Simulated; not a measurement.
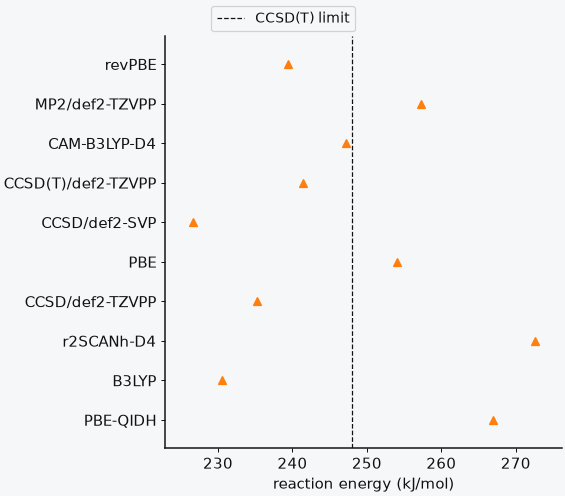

Electronic reaction energy of CH₇BSi₂ ([SiH3][SiH]1BC1) → CH₅BSi (B1C[SiH2]1) + SiH₂ ([SiH2]) [singlet] (SMILES in brackets) at several levels (functionals in def2-TZVPP unless a basis is named), isolated molecules at PBE0-D4 triple-zeta geometries, minima by their frequencies, no zero-point or thermal terms. The line is frozen-core CCSD(T) at the basis limit (MP2 extrapolated from triple and quadruple zeta, plus CCSD(T) less MP2 in a smaller set). PBE-QIDH holds a correlation term that converges slowly with the basis, so part of the distance to the limit is basis error. No dispersion term is added to revPBE, PBE, B3LYP and PBE-QIDH. The distance of MP2/def2-TZVPP, CCSD(T)/def2-TZVPP, CCSD/def2-SVP and CCSD/def2-TZVPP to the limit includes basis error. The limit lies 6.6 kJ/mol from CCSD(T)/def2-TZVPP, so the line itself is uncertain by a part of that.

Question: What do zero-point energy and temperature add?

Answer: Zero-point change −14.8 kJ/mol; at 298.15 K and 1 bar the CCSD(T) limit plus thermal terms gives an enthalpy of reaction of 236.5 and a free energy of 193.2 kJ/mol (harmonic PBE0-D4 modes, ideal gas).

Question: Which level comes closest to the line (CCSD(T) limit), and which misses most?

Answer: Closest CAM-B3LYP-D4 (247.2 kJ/mol), against 248.0 kJ/mol; farthest r2SCANh-D4 (272.5 kJ/mol).
